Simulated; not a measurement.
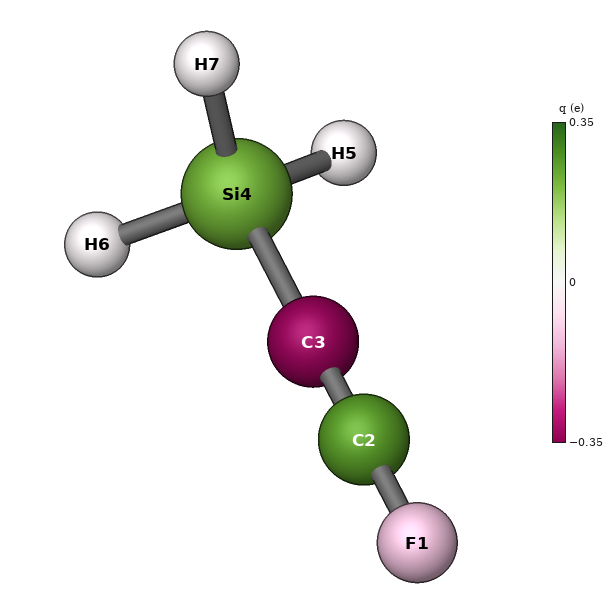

Atoms are coloured by their Mulliken charges. The computed structure is the end point of a PBE0-D4/def2-TZVP optimisation. No frequency run is at hand to confirm it as a minimum. Method: RKS PBE0-D4/def2-TZVP.

**Which atom carries the highest charge (most positive or least negative)?**

C2 (0.26 e).

**And the lowest?**

C3 (−0.34 e).

Give the Mulliken charges atom by atom.

```
atom  value (e)
  F1      −0.11
  C2       0.26
  C3      −0.34
 Si4       0.23
  H5      −0.01
  H6      −0.01
  H7      −0.01
```

Mulliken values depend strongly on the basis set and can even reverse the polarity of a bond.

Time and hardware: the PBE0-D4/def2-TZVP run behind this (7 atoms in its input) needed 14 s (wall time) on 2 threads of Arm Neoverse V1. The host was shared, and the program was a development build.
